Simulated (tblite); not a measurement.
## Geometry relaxation, with input and output: C$_{2}$H$_{4}$OS

C$_{2}$H$_{4}$OS, computed with GFN2-xTB geometry optimisation, gas phase (tblite 0.8.0).

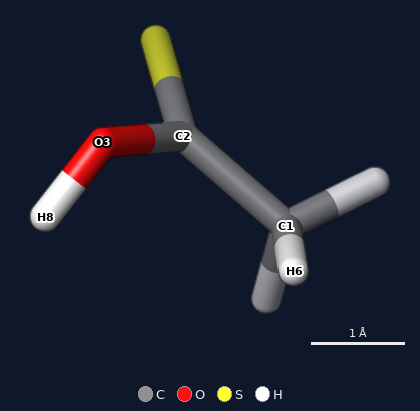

**Figure 1.** The starting structure (stick view, seen at a tilt; atoms are numbered from 1 in the order of the input). Bond lengths as drawn: C–C 1.48 Å, C–H 1.09 to 1.12 Å, C–O 1.43 Å, C–S 1.64 Å and H–O 1.02 Å.

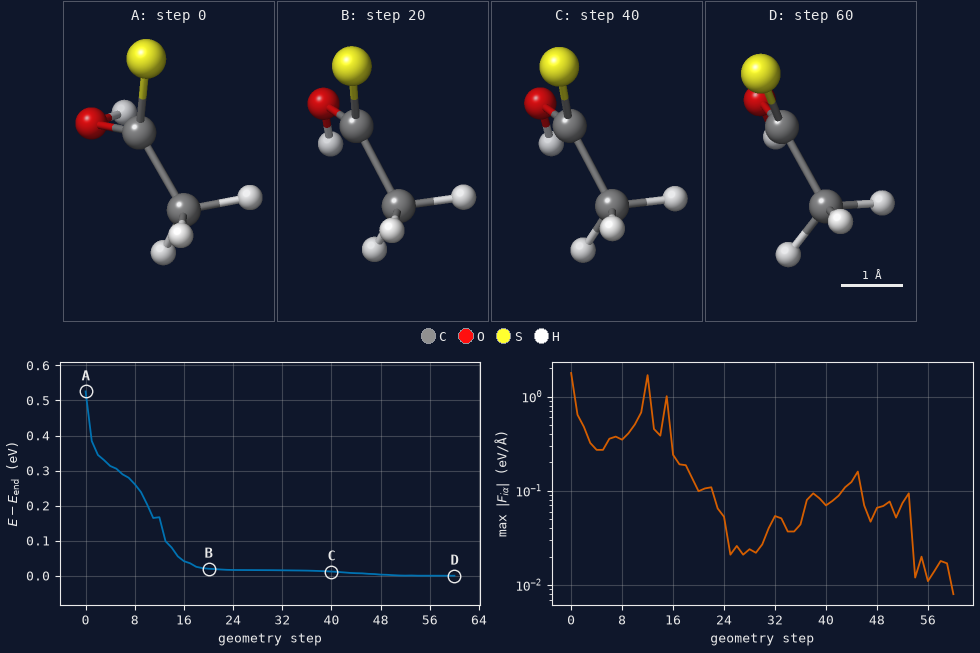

**Figure 2.** Frames of the relaxation (ball-and-stick view, seen at a tilt) above the curves, on which the letters mark them (steps are counted from 0).

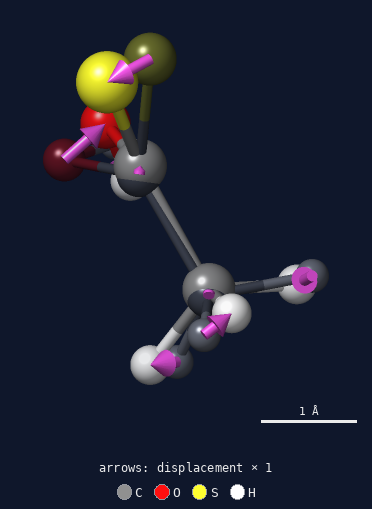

**Figure 3.** Start (faint) and end (solid) with the displacements as pink arrows, at true length (ball-and-stick view, seen at a tilt). The two geometries are laid on each other by the best rigid fit. The energy falls by 0.526 eV in 60 geometry steps. Largest force component: 1.8 eV/Å at the start, 0.008 eV/Å at the end. O3 moves most after the best rigid fit: 0.58 Å. Largest moves by element: O 0.58 Å, S 0.56 Å, H 0.50 Å, C 0.09 Å. Distances before and after: C2–O3 1.425 → 1.336 Å, O3–H8 1.016 → 0.968 Å, C1–H5 1.121 → 1.085 Å, C2–S4 1.642 → 1.622 Å. Among the angles that change: H5–C1–H7 104.4° → 109.0°, H5–C1–H6 113.6° → 109.1°, C2–C1–H7 108.2° → 110.2°. (Atoms are counted from 1 in the order of the input.)

The input that produced these results follows, with the program's output.

**Input file**
```
{"job": {"kind": "relax", "xc": "GFN2-xTB", "basis": "xTB"}, "charge": 0, "multiplicity": 1}
C     -0.843700    -0.265800    -0.033400
C      0.388400     0.545500    -0.027400
O      1.521100    -0.063300    -0.642400
S      0.506200     2.016800     0.692900
H     -1.744700     0.354400    -0.277200
H     -0.724200    -1.136000    -0.682300
H     -1.028300    -0.628600     1.010900
H      1.943300    -0.804100    -0.090300
```

The first line tells a small driver script what to run in tblite; the rest is the geometry in Å.

Launched with:
```bash
OMP_NUM_THREADS=1 python <driver script> task.json out
```

**The program's output**
```
step      E/eV     max force
  0    -369.87316    1.985
  1    -370.01451    0.880
  2    -370.05423    0.574
  3    -370.06907    0.448
  4    -370.08579    0.272
  5    -370.09349    0.314
  6    -370.10953    0.429
  7    -370.11930    0.401
  8    -370.13773    0.399
  9    -370.16006    0.540
 10    -370.19511    0.775
 11    -370.23418    0.998
 12    -370.23202    1.691
 13    -370.30037    0.517
 14    -370.31850    0.440
 15    -370.34365    1.091
 16    -370.35743    0.376
 17    -370.36338    0.269
 18    -370.37352    0.233
 19    -370.37717    0.148
 20    -370.37898    0.105
 21    -370.37984    0.106
 22    -370.38117    0.112
 23    -370.38211    0.074
 24    -370.38253    0.054
 25    -370.38265    0.030
 26    -370.38272    0.029
 27    -370.38281    0.026
 28    -370.38290    0.024
 29    -370.38298    0.027
 30    -370.38307    0.034
 31    -370.38322    0.045
 32    -370.38342    0.058
 33    -370.38364    0.061
 34    -370.38385    0.042
 35    -370.38405    0.047
 36    -370.38435    0.060
 37    -370.38482    0.105
 38    -370.38546    0.133
 39    -370.38617    0.123
 40    -370.38697    0.086
 41    -370.38802    0.088
 42    -370.38944    0.114
 43    -370.39087    0.125
 44    -370.39167    0.132
 45    -370.39210    0.193
 46    -370.39356    0.086
 47    -370.39418    0.058
 48    -370.39576    0.078
 49    -370.39627    0.084
 50    -370.39731    0.078
 51    -370.39820    0.054
 52    -370.39862    0.075
 53    -370.39828    0.122
 54    -370.39883    0.015
 55    -370.39885    0.022
 56    -370.39887    0.013
 57    -370.39889    0.016
 58    -370.39891    0.020
 59    -370.39893    0.018
 60    -370.39894    0.008
```

**Trajectory as extended XYZ (Å, eV, eV/Å), 26 of the 61 frames kept, from step=0 to step=60**
```
8
Properties=species:S:1:pos:R:3:forces:R:3 step=0 energy=-369.87316
C    -0.8437   -0.2658   -0.0334   -0.8650  -0.0310   0.7330
C     0.3884    0.5455   -0.0274    1.7790  -0.0850  -0.0940
O     1.5211   -0.0633   -0.6424   -0.6120  -0.1420   1.7300
S     0.5062    2.0168    0.6929    0.0250  -0.9640  -0.6870
H    -1.7447    0.3544   -0.2772    0.8490  -0.5790  -0.0180
H    -0.7242   -1.1360   -0.6823   -0.2470   0.2430  -0.0110
H    -1.0283   -0.6286    1.0109    0.1330   0.1720  -0.7060
H     1.9433   -0.8041   -0.0903   -1.0610   1.3860  -0.9460
8
Properties=species:S:1:pos:R:3:forces:R:3 step=2 energy=-370.05423
C    -0.8530   -0.2664   -0.0180    0.3870  -0.0640  -0.0350
C     0.4270    0.5308   -0.0272   -0.3770  -0.2180   0.3740
O     1.5019   -0.0556   -0.6010    0.1150   0.4780  -0.1410
S     0.5092    1.9942    0.6732    0.1170  -0.0700  -0.2580
H    -1.7216    0.3395   -0.2795    0.2510  -0.0490  -0.1140
H    -0.7344   -1.1260   -0.6810   -0.2400   0.1260   0.0020
H    -1.0253   -0.6254    0.9951   -0.0130  -0.0760   0.0850
H     1.9143   -0.7723   -0.1107   -0.2390  -0.1270   0.0860
8
Properties=species:S:1:pos:R:3:forces:R:3 step=5 energy=-370.09349
C    -0.8359   -0.2772   -0.0095   -0.1410  -0.1450   0.1010
C     0.4190    0.5133   -0.0011    0.1990   0.2210  -0.1020
O     1.5123   -0.0171   -0.5938    0.1960   0.0080   0.1200
S     0.5184    1.9909    0.6482   -0.0640   0.2720   0.0380
H    -1.6904    0.3330   -0.2903    0.0650   0.1140  -0.0240
H    -0.7569   -1.1189   -0.6851    0.0020  -0.1920  -0.1090
H    -1.0269   -0.6336    0.9990   -0.0760  -0.1440   0.1320
H     1.8784   -0.7716   -0.1164   -0.1810  -0.1340  -0.1550
8
Properties=species:S:1:pos:R:3:forces:R:3 step=7 energy=-370.11930
C    -0.8293   -0.2988    0.0044    0.0870   0.1510  -0.0210
C     0.4267    0.5184    0.0122    0.1290   0.1840  -0.2190
O     1.5387    0.0191   -0.5776   -0.0250  -0.1380   0.3760
S     0.5195    2.0141    0.6299   -0.2220   0.0860   0.0110
H    -1.6580    0.3385   -0.3013    0.0020   0.0280   0.1290
H    -0.7757   -1.1297   -0.6970    0.1550  -0.0590   0.1290
H    -1.0357   -0.6548    1.0153   -0.0310  -0.0670  -0.1030
H     1.8318   -0.7879   -0.1350   -0.0950  -0.1860  -0.3020
8
Properties=species:S:1:pos:R:3:forces:R:3 step=10 energy=-370.19511
C    -0.7937   -0.3121    0.0226    0.2090   0.2490  -0.1880
C     0.4562    0.5708    0.0030   -0.3760  -0.4500   0.5060
O     1.6051    0.0656   -0.4615    0.0230  -0.4700   0.3450
S     0.4631    2.0925    0.5916   -0.1990  -0.3130  -0.2960
H    -1.5923    0.3587   -0.2911   -0.1920  -0.1560   0.1410
H    -0.7715   -1.1612   -0.6853    0.3280   0.4430   0.3110
H    -1.0555   -0.7120    1.0212    0.3770   0.3820  -0.4340
H     1.7067   -0.8834   -0.2496   -0.1700   0.3140  -0.3850
8
Properties=species:S:1:pos:R:3:forces:R:3 step=12 energy=-370.23202
C    -0.7519   -0.2878    0.0198   -0.2760  -0.1600  -0.1050
C     0.4661    0.5870    0.0108    0.0520  -0.2490   0.7610
O     1.6472    0.0610   -0.3195   -0.2710  -1.6600  -0.0520
S     0.3883    2.1285    0.5460    0.0420  -0.2630  -0.3110
H    -1.5658    0.3628   -0.2605   -0.4120   0.0270  -0.1600
H    -0.7258   -1.1539   -0.6421    0.3210   0.2010  -0.3410
H    -1.0415   -0.7250    0.9806    0.4650   0.4150   0.2380
H     1.6016   -0.9537   -0.3843    0.0780   1.6890  -0.0290
8
Properties=species:S:1:pos:R:3:forces:R:3 step=14 energy=-370.31850
C    -0.7673   -0.2851    0.0118   -0.2800  -0.0920   0.0160
C     0.4565    0.5618    0.0307    0.1260  -0.0410   0.2500
O     1.6265    0.0454   -0.3502    0.0570  -0.0570   0.1500
S     0.4046    2.0993    0.5487    0.0030   0.1260  -0.0840
H    -1.5939    0.3558   -0.2663   -0.2260   0.0220  -0.1250
H    -0.7189   -1.1385   -0.6522    0.2070  -0.0530  -0.3850
H    -1.0244   -0.6982    0.9830    0.2090   0.1430   0.3510
H     1.6350   -0.9216   -0.3545   -0.0970  -0.0480  -0.1720
8
Properties=species:S:1:pos:R:3:forces:R:3 step=17 energy=-370.36338
C    -0.7743   -0.2850    0.0091    0.0720  -0.0120   0.0960
C     0.4629    0.5572    0.0651   -0.0820   0.0370  -0.1530
O     1.6364    0.0266   -0.2912   -0.1200  -0.1470   0.1910
S     0.3824    2.1136    0.5204    0.1110   0.0480   0.0030
H    -1.6115    0.3545   -0.2689    0.0400  -0.1620  -0.0520
H    -0.6802   -1.1304   -0.6732   -0.0060   0.1020  -0.0770
H    -0.9930   -0.6815    1.0012    0.0280   0.0010   0.0630
H     1.5954   -0.9363   -0.4116   -0.0430   0.1330  -0.0720
8
Properties=species:S:1:pos:R:3:forces:R:3 step=19 energy=-370.37717
C    -0.7680   -0.2858    0.0154   -0.0550  -0.0050  -0.0620
C     0.4589    0.5600    0.0712   -0.0200   0.1360  -0.0550
O     1.6321    0.0078   -0.2365    0.0400  -0.0710   0.0450
S     0.3787    2.1243    0.5007    0.1160   0.0310   0.0030
H    -1.6125    0.3374   -0.2734   -0.0010  -0.0900   0.0150
H    -0.6606   -1.1145   -0.6866   -0.0340   0.0040   0.0620
H    -0.9739   -0.6747    1.0130   -0.0180  -0.0920  -0.0180
H     1.5633   -0.9358   -0.4529   -0.0290   0.0870   0.0100
8
Properties=species:S:1:pos:R:3:forces:R:3 step=22 energy=-370.38117
C    -0.7668   -0.2858    0.0154    0.0090   0.0280   0.0070
C     0.4572    0.5706    0.0654    0.0240  -0.0600   0.0620
O     1.6327    0.0028   -0.2154   -0.0170   0.0640   0.0030
S     0.3927    2.1341    0.4953    0.0520   0.0240  -0.0260
H    -1.6149    0.3243   -0.2742   -0.1090   0.0230   0.0060
H    -0.6607   -1.1129   -0.6846    0.0230  -0.0510  -0.0080
H    -0.9712   -0.6850    1.0116    0.0310  -0.0140  -0.0550
H     1.5492   -0.9294   -0.4625   -0.0120  -0.0140   0.0110
8
Properties=species:S:1:pos:R:3:forces:R:3 step=24 energy=-370.38253
C    -0.7686   -0.2835    0.0130    0.0100   0.0000   0.0070
C     0.4574    0.5721    0.0685   -0.0180  -0.0190   0.0180
O     1.6327    0.0036   -0.2093   -0.0270   0.0390   0.0020
S     0.4040    2.1380    0.4918    0.0070   0.0130  -0.0130
H    -1.6253    0.3198   -0.2735   -0.0140   0.0050   0.0170
H    -0.6593   -1.1154   -0.6829    0.0230   0.0100  -0.0260
H    -0.9677   -0.6901    1.0065    0.0110   0.0050  -0.0090
H     1.5449   -0.9256   -0.4633    0.0070  -0.0530   0.0030
8
Properties=species:S:1:pos:R:3:forces:R:3 step=26 energy=-370.38272
C    -0.7691   -0.2831    0.0126   -0.0020  -0.0050  -0.0040
C     0.4566    0.5713    0.0703   -0.0160   0.0150  -0.0080
O     1.6314    0.0032   -0.2085   -0.0050   0.0090  -0.0010
S     0.4045    2.1383    0.4908    0.0050   0.0070  -0.0070
H    -1.6276    0.3196   -0.2726    0.0120  -0.0080   0.0170
H    -0.6569   -1.1146   -0.6843    0.0070   0.0220  -0.0110
H    -0.9660   -0.6892    1.0062   -0.0030  -0.0130   0.0020
H     1.5453   -0.9266   -0.4636    0.0020  -0.0260   0.0120
8
Properties=species:S:1:pos:R:3:forces:R:3 step=29 energy=-370.38298
C    -0.7700   -0.2834    0.0125    0.0010   0.0080   0.0060
C     0.4539    0.5729    0.0696    0.0200  -0.0010  -0.0060
O     1.6281    0.0036   -0.2101    0.0220  -0.0040  -0.0040
S     0.4085    2.1403    0.4894   -0.0150  -0.0070  -0.0110
H    -1.6295    0.3181   -0.2689   -0.0100   0.0040   0.0040
H    -0.6548   -1.1111   -0.6882   -0.0050   0.0150  -0.0060
H    -0.9654   -0.6923    1.0053    0.0050  -0.0210  -0.0020
H     1.5473   -0.9292   -0.4587   -0.0190   0.0060   0.0180
8
Properties=species:S:1:pos:R:3:forces:R:3 step=31 energy=-370.38322
C    -0.7701   -0.2833    0.0131    0.0110   0.0120   0.0100
C     0.4535    0.5747    0.0684    0.0290  -0.0220   0.0060
O     1.6278    0.0046   -0.2117   -0.0020  -0.0400  -0.0060
S     0.4118    2.1426    0.4861   -0.0280  -0.0040  -0.0130
H    -1.6314    0.3170   -0.2645   -0.0150   0.0170   0.0040
H    -0.6542   -1.1064   -0.6923   -0.0060   0.0040  -0.0120
H    -0.9649   -0.6992    1.0036    0.0220  -0.0050  -0.0100
H     1.5457   -0.9311   -0.4518   -0.0100   0.0390   0.0210
8
Properties=species:S:1:pos:R:3:forces:R:3 step=34 energy=-370.38385
C    -0.7688   -0.2811    0.0148    0.0030  -0.0090  -0.0200
C     0.4555    0.5764    0.0683   -0.0120   0.0020   0.0070
O     1.6280    0.0020   -0.2114   -0.0280  -0.0270   0.0170
S     0.4104    2.1470    0.4732   -0.0080   0.0110  -0.0050
H    -1.6363    0.3168   -0.2514    0.0220   0.0230   0.0210
H    -0.6508   -1.0908   -0.7055   -0.0290  -0.0260  -0.0120
H    -0.9572   -0.7152    0.9990    0.0370   0.0070  -0.0160
H     1.5373   -0.9362   -0.4361    0.0170   0.0190   0.0080
8
Properties=species:S:1:pos:R:3:forces:R:3 step=36 energy=-370.38435
C    -0.7671   -0.2799    0.0142   -0.0180  -0.0190  -0.0310
C     0.4562    0.5772    0.0692   -0.0370   0.0270  -0.0180
O     1.6265   -0.0023   -0.2069    0.0120   0.0430   0.0400
S     0.4060    2.1509    0.4622    0.0170  -0.0010  -0.0010
H    -1.6377    0.3191   -0.2396    0.0280   0.0160   0.0210
H    -0.6501   -1.0809   -0.7164   -0.0440  -0.0240  -0.0060
H    -0.9466   -0.7254    0.9942    0.0240  -0.0080   0.0000
H     1.5310   -0.9400   -0.4262    0.0180  -0.0340  -0.0040
8
Properties=species:S:1:pos:R:3:forces:R:3 step=38 energy=-370.38546
C    -0.7643   -0.2792    0.0108   -0.0480  -0.0160  -0.0100
C     0.4548    0.5820    0.0681   -0.0290   0.0140  -0.0580
O     1.6225   -0.0081   -0.1953    0.0730   0.0940   0.0590
S     0.4021    2.1617    0.4362    0.0270  -0.0360  -0.0020
H    -1.6391    0.3258   -0.2089   -0.0070  -0.0060   0.0100
H    -0.6560   -1.0610   -0.7430   -0.0530   0.0170   0.0000
H    -0.9206   -0.7543    0.9806    0.0060  -0.0090   0.0120
H     1.5187   -0.9480   -0.3977    0.0290  -0.0580  -0.0120
8
Properties=species:S:1:pos:R:3:forces:R:3 step=41 energy=-370.38802
C    -0.7653   -0.2792    0.0027   -0.0020   0.0190   0.0390
C     0.4488    0.5903    0.0539    0.0590  -0.0640  -0.0120
O     1.6203   -0.0104   -0.1709    0.0350  -0.0310   0.0240
S     0.4054    2.1764    0.3887   -0.0310  -0.0130  -0.0180
H    -1.6452    0.3369   -0.1473   -0.0740  -0.0460   0.0060
H    -0.6841   -1.0231   -0.7923   -0.0460   0.0670  -0.0230
H    -0.8704   -0.8128    0.9505   -0.0190   0.0430  -0.0040
H     1.5086   -0.9592   -0.3345    0.0780   0.0240  -0.0120
8
Properties=species:S:1:pos:R:3:forces:R:3 step=43 energy=-370.39087
C    -0.7701   -0.2771   -0.0036    0.0470   0.0150   0.0230
C     0.4459    0.5904    0.0371    0.0790  -0.0250   0.0940
O     1.6238   -0.0137   -0.1451   -0.0370  -0.1090  -0.0220
S     0.4034    2.1801    0.3501   -0.0460   0.0480  -0.0420
H    -1.6577    0.3418   -0.0953   -0.0150  -0.0760   0.0200
H    -0.7153   -0.9839   -0.8339   -0.0570   0.0470  -0.0120
H    -0.8275   -0.8511    0.9258   -0.0580   0.0490  -0.0460
H     1.5157   -0.9676   -0.2844    0.0870   0.0520  -0.0150
8
Properties=species:S:1:pos:R:3:forces:R:3 step=46 energy=-370.39356
C    -0.7700   -0.2743   -0.0046    0.0020  -0.0140  -0.0040
C     0.4493    0.5875    0.0363   -0.0090   0.0500   0.0700
O     1.6264   -0.0189   -0.1360    0.0010  -0.0310  -0.0030
S     0.3960    2.1814    0.3308    0.0070   0.0270  -0.0410
H    -1.6651    0.3385   -0.0721    0.0480  -0.0290   0.0210
H    -0.7298   -0.9597   -0.8531   -0.0370   0.0030   0.0140
H    -0.8148   -0.8621    0.9155   -0.0550  -0.0150  -0.0370
H     1.5262   -0.9737   -0.2659    0.0420   0.0100  -0.0190
8
Properties=species:S:1:pos:R:3:forces:R:3 step=48 energy=-370.39576
C    -0.7676   -0.2733   -0.0072   -0.0660  -0.0370   0.0180
C     0.4502    0.5913    0.0370   -0.0050  -0.0180  -0.0220
O     1.6276   -0.0225   -0.1170    0.0040   0.0070   0.0230
S     0.3958    2.1932    0.2878    0.0100  -0.0380  -0.0290
H    -1.6671    0.3351   -0.0246    0.0330   0.0240   0.0170
H    -0.7609   -0.9227   -0.8864    0.0380   0.0390   0.0470
H    -0.7913   -0.9016    0.8867   -0.0250  -0.0180  -0.0380
H     1.5314   -0.9808   -0.2254    0.0120   0.0410  -0.0160
8
Properties=species:S:1:pos:R:3:forces:R:3 step=50 energy=-370.39731
C    -0.7688   -0.2730   -0.0094   -0.0420  -0.0270   0.0370
C     0.4497    0.5925    0.0322    0.0010  -0.0400  -0.0160
O     1.6298   -0.0250   -0.0878   -0.0260  -0.0290   0.0040
S     0.3957    2.2009    0.2358   -0.0010  -0.0400  -0.0240
H    -1.6683    0.3333    0.0322    0.0230   0.0370   0.0120
H    -0.7934   -0.8759   -0.9201    0.0540   0.0290   0.0280
H    -0.7625   -0.9482    0.8499   -0.0180  -0.0070  -0.0350
H     1.5359   -0.9860   -0.1818    0.0090   0.0770  -0.0060
8
Properties=species:S:1:pos:R:3:forces:R:3 step=53 energy=-370.39828
C    -0.7709   -0.2745   -0.0049    0.0580   0.0590  -0.0190
C     0.4489    0.5881    0.0315   -0.0330  -0.0080   0.0100
O     1.6303   -0.0263   -0.0605    0.0440  -0.0510  -0.0070
S     0.3910    2.2012    0.1736   -0.0060   0.0640   0.0050
H    -1.6602    0.3350    0.0945   -0.0740   0.0570   0.0080
H    -0.8163   -0.8167   -0.9477   -0.0090  -0.0520  -0.0900
H    -0.7449   -1.0004    0.8048    0.0070  -0.0770   0.0940
H     1.5402   -0.9876   -0.1403    0.0150   0.0090   0.0000
8
Properties=species:S:1:pos:R:3:forces:R:3 step=55 energy=-370.39885
C    -0.7706   -0.2738   -0.0065    0.0000   0.0030  -0.0010
C     0.4489    0.5893    0.0305   -0.0070  -0.0070   0.0010
O     1.6308   -0.0273   -0.0600    0.0060  -0.0190  -0.0010
S     0.3913    2.2036    0.1727   -0.0010   0.0050  -0.0020
H    -1.6627    0.3352    0.0972   -0.0040   0.0110   0.0010
H    -0.8196   -0.8163   -0.9524    0.0040  -0.0030  -0.0030
H    -0.7403   -1.0028    0.8050   -0.0060  -0.0110   0.0080
H     1.5404   -0.9890   -0.1356    0.0080   0.0200  -0.0030
8
Properties=species:S:1:pos:R:3:forces:R:3 step=58 energy=-370.39891
C    -0.7710   -0.2740   -0.0058    0.0030   0.0010   0.0010
C     0.4489    0.5884    0.0312    0.0030   0.0000  -0.0010
O     1.6314   -0.0268   -0.0647   -0.0040   0.0180   0.0070
S     0.3907    2.2025    0.1785    0.0010  -0.0030  -0.0020
H    -1.6624    0.3373    0.0909   -0.0030   0.0060   0.0000
H    -0.8164   -0.8219   -0.9487    0.0010  -0.0020  -0.0030
H    -0.7457   -0.9988    0.8099   -0.0020  -0.0050   0.0050
H     1.5426   -0.9878   -0.1404    0.0020  -0.0140  -0.0070
8
Properties=species:S:1:pos:R:3:forces:R:3 step=60 energy=-370.39894
C    -0.7712   -0.2743   -0.0050    0.0030   0.0000  -0.0020
C     0.4489    0.5879    0.0325    0.0010   0.0040   0.0030
O     1.6316   -0.0262   -0.0663   -0.0020   0.0080   0.0020
S     0.3906    2.2015    0.1855    0.0010  -0.0040  -0.0010
H    -1.6624    0.3391    0.0819   -0.0010  -0.0010   0.0000
H    -0.8113   -0.8302   -0.9437   -0.0020   0.0000   0.0010
H    -0.7516   -0.9923    0.8170    0.0000   0.0000   0.0000
H     1.5436   -0.9867   -0.1510    0.0000  -0.0080  -0.0020
```

**Results in brief**

| quantity | value |
| --- | --- |
| outcome | converged |
| total energy | −370.3989 eV |
| hardware | 1 CPU thread, shared host |
| peak memory | 0.33 GiB |

The GFN2-xTB geometry optimisation behind this (8 atoms in its input) needed 0.29 s on one thread of Arm Neoverse N1. The machine was shared, so the time is rough.
